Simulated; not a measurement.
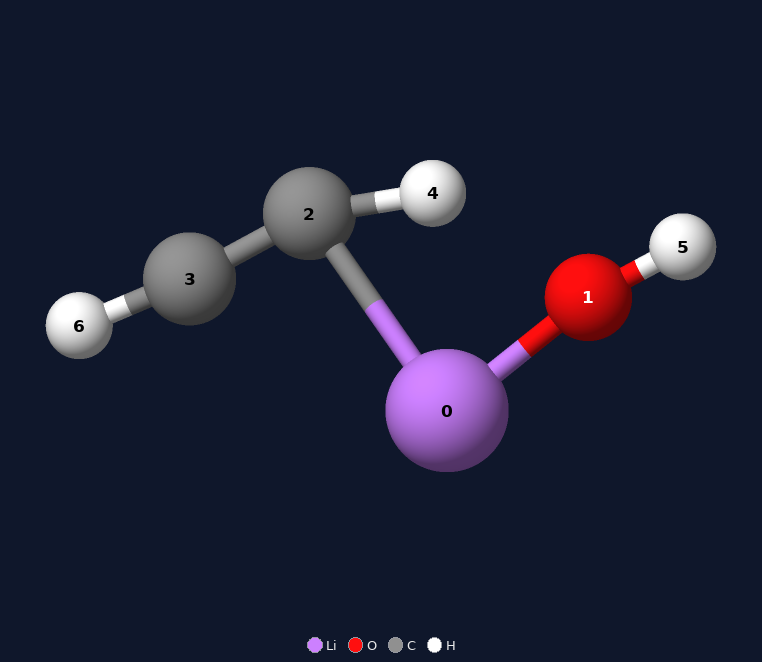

The picture shows the input geometry. Atoms are numbered from 0, in the order of the input.

The calculation was set up as follows.

```yaml
crystal:
  periodic: [false, false, false]
  atoms:
    - {symbol: Li, position_ang: [0.428655, -0.878600, 1.174246]}
    - {symbol: O, position_ang: [0.218786, -2.196580, 0.246938]}
    - {symbol: C, position_ang: [-0.156370, 0.339262, -0.609230]}
    - {symbol: C, position_ang: [-0.057348, 1.451049, -0.090791]}
    - {symbol: H, position_ang: [-0.137792, -0.793135, -0.732218]}
    - {symbol: H, position_ang: [0.142692, -3.071078, -0.154244]}
    - {symbol: H, position_ang: [-0.000457, 2.470863, 0.269873]}
basis:
  gaussian: {orbitals: def2-TZVP}
hamiltonian: {xc: pbe0, dispersion: d4}
relax: {f_tol: 0.005, max_steps: 200}
```

It was started with:

```sh
dft run in.yaml --threads 2 --pin off --events-out ev --progress --plain --max-ram 4352MiB
```

Result (its end):

```
mean field -4369.58433518 eV, -160.5792625072 hartree, gradient 1.2e-5 eV, S^2 0.000000; 1 other end points of the search recorded, 0 dependent functions left out
the calculation of the forces begins
reference -4369.58436557 eV, -160.5792636240 hartree; 13, 13 occupied and 112, 112 virtual orbitals, 772 factors
Total energy: -4369.65357854 eV, -160.5818071539 hartree
Atom 0 at     0.410997    -0.858673     1.118250 Å, force     0.000104     0.000205     0.000312 eV/Å
Atom 1 at     0.233232    -2.237718     0.288998 Å, force     0.000002    -0.000953    -0.000175 eV/Å
Atom 2 at    -0.175892     0.392629    -0.666206 Å, force    -0.000126     0.000202    -0.000301 eV/Å
Atom 3 at    -0.048089     1.425791    -0.063584 Å, force    -0.000081    -0.000980    -0.000476 eV/Å
Atom 4 at    -0.236024    -0.621379    -1.036312 Å, force     0.000085     0.000849     0.000313 eV/Å
Atom 5 at     0.211331    -3.160076     0.062958 Å, force    -0.000011     0.000508     0.000146 eV/Å
Atom 6 at     0.042611     2.381207     0.400471 Å, force     0.000027     0.000169     0.000181 eV/Å
Dipole moment:     0.098079     0.682707     0.444577 e Å
```

Run time: the PBE0-D4/def2-TZVP run behind this (7 atoms in its input) needed 19 s of wall time on 2 threads of Arm Neoverse V2. The host was shared, and the program was a development build.
